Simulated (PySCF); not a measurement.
# C6H11NSi2: what the fields show

```json
{"atom": "C", "x (Å)": "-1.8667", "y (Å)": "-0.7079", "z (Å)": "-0.8342"}
{"atom": "C", "x (Å)": "-1.7581", "y (Å)": "0.2442", "z (Å)": "0.3554"}
{"atom": "C", "x (Å)": "-1.6367", "y (Å)": "1.7054", "z (Å)": "-0.0767"}
{"atom": "Si", "x (Å)": "-0.3243", "y (Å)": "-0.2282", "z (Å)": "1.4801"}
{"atom": "C", "x (Å)": "-0.5662", "y (Å)": "-1.9922", "z (Å)": "2.0334"}
{"atom": "N", "x (Å)": "-0.7646", "y (Å)": "-3.0877", "z (Å)": "2.3586"}
{"atom": "C", "x (Å)": "1.2666", "y (Å)": "-0.1546", "z (Å)": "0.5768"}
{"atom": "C", "x (Å)": "2.3028", "y (Å)": "-0.0806", "z (Å)": "-0.0710"}
{"atom": "Si", "x (Å)": "3.8658", "y (Å)": "0.0185", "z (Å)": "-1.0350"}
{"atom": "H", "x (Å)": "-2.7304", "y (Å)": "-0.4419", "z (Å)": "-1.4649"}
{"atom": "H", "x (Å)": "-0.9663", "y (Å)": "-0.6563", "z (Å)": "-1.4678"}
{"atom": "H", "x (Å)": "-1.9937", "y (Å)": "-1.7545", "z (Å)": "-0.5176"}
{"atom": "H", "x (Å)": "-2.6589", "y (Å)": "0.1318", "z (Å)": "0.9879"}
{"atom": "H", "x (Å)": "-0.7271", "y (Å)": "1.8693", "z (Å)": "-0.6773"}
{"atom": "H", "x (Å)": "-2.4983", "y (Å)": "1.9975", "z (Å)": "-0.6991"}
{"atom": "H", "x (Å)": "-1.5998", "y (Å)": "2.3944", "z (Å)": "0.7817"}
{"atom": "H", "x (Å)": "-0.2507", "y (Å)": "0.6064", "z (Å)": "2.7104"}
{"atom": "H", "x (Å)": "5.0023", "y (Å)": "-0.4052", "z (Å)": "-0.1690"}
{"atom": "H", "x (Å)": "3.7649", "y (Å)": "-0.8803", "z (Å)": "-2.2199"}
{"atom": "H", "x (Å)": "4.0688", "y (Å)": "1.4256", "z (Å)": "-1.4848"}
```

Geometry: PBE0-D3(BJ)/def2-SVP.

Computed with PySCF, PBE0/pcSseg-1, SCF density, gas phase, non-relativistic.

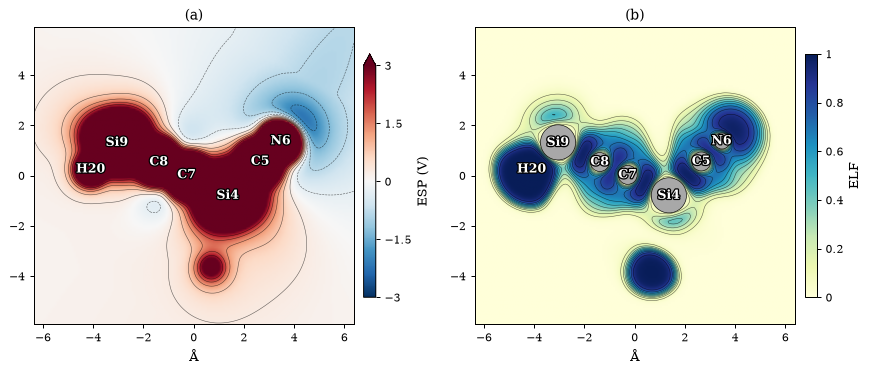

Figure 1. (a) electrostatic potential; (b) electron localisation function on the plane of atoms C5, Si4 and C7. Grey discs cover the atomic cores in the ELF map.

**Describe what can be read from this map.**

- Atoms in the plane: Si, C, N and H.
- C–N (1.16 Å): the ELF peaks at about 0.90 between the atoms (a short, multiple covalent bond).
- C–C (1.22 Å): the ELF peaks at about 0.85 between the atoms; a multiple bond.
- C–Si (1.83 Å): the ELF peaks at about 0.95 between the atoms: localised, covalent bonding.
- C–Si (1.86 Å): the ELF peaks at about 1 between the atoms, as expected for localised, covalent bonding.
- Si–H (1.49 Å): the ELF climbs to about 1 towards the hydrogen, as it does in any bond to H.
- The ELF also peaks beside N6, away from the bonds: lone-pair regions.
- In this plane, outside the dense part of the molecule, the potential is most negative (−2.2 V) near N6.

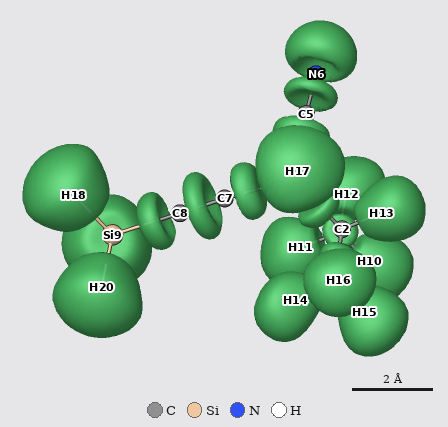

Figure 2. Isosurface of the electron localisation function at 0.8 (green), seen at a tilt. Core shells and regions of very low density are left out.

**What do the ELF domains correspond to?**

At this value the surface marks out three regions between bonded C–C atoms (shared pairs), one region between bonded C–N atoms (shared pairs), four regions between bonded C–Si atoms (shared pairs), eleven regions around hydrogen nuclei and one lobe on N, pointing away from the bonds (lone pairs).

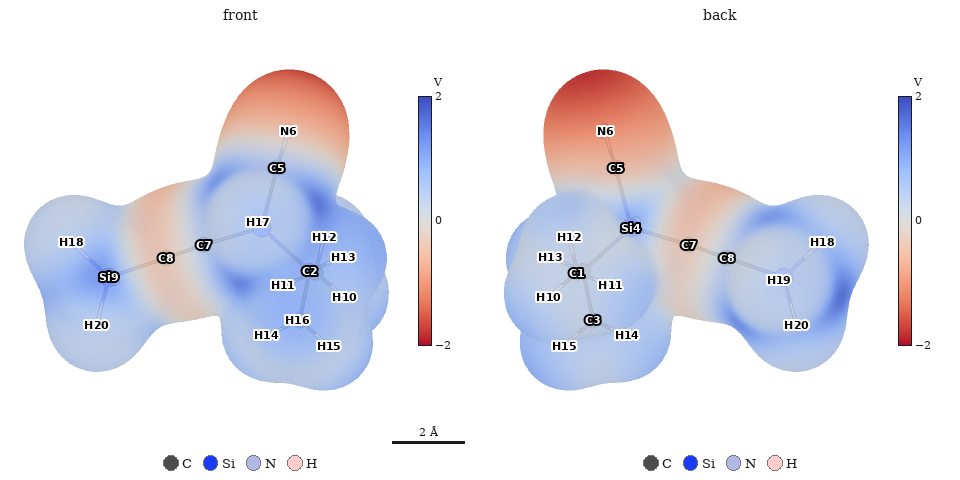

Figure 3. The electrostatic potential painted on the density surface at 0.002 e/bohr³, seen from the front and from behind; red is negative and blue positive.

**Which sites attract a positive test charge, and which a negative one?**

A positive charge is drawn to the negative regions and a negative charge to the positive ones. The most negative region (about −1.8 V) lies over N6, the most positive (about +1.5 V) over Si4 and Si9. N6 is a likely acceptor of a hydrogen bond.

**What dipole moment does the calculation give?**

Its dipole moment is 4.10 D.

Run time: the PBE0/pcSseg-1 NMR shielding run behind this (20 atoms in its input) took 1.8 min of wall time on one thread of Arm Neoverse N1, with a peak memory of 0.97 GiB. The host was shared, so the time is rough.
